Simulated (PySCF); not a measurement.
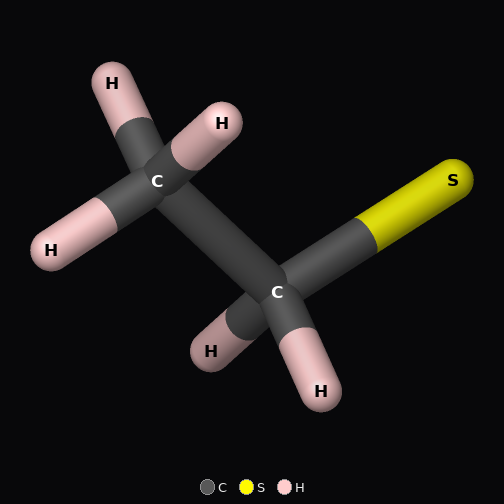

The species has charge −1 and is a spin singlet. The geometry was computed by an optimisation with GFN2-xTB. No frequency run is at hand to confirm it as a minimum. Properties computed with PBE0/def2-SVPD, gas phase (PySCF 2.14.0).

**What is the mean static polarisability?**

72.0 bohr³.

Timing: the TDDFT PBE0/def2-SVPD run behind this (8 atoms in its input) took 4.1 s (wall time) on one thread (processor not recorded).
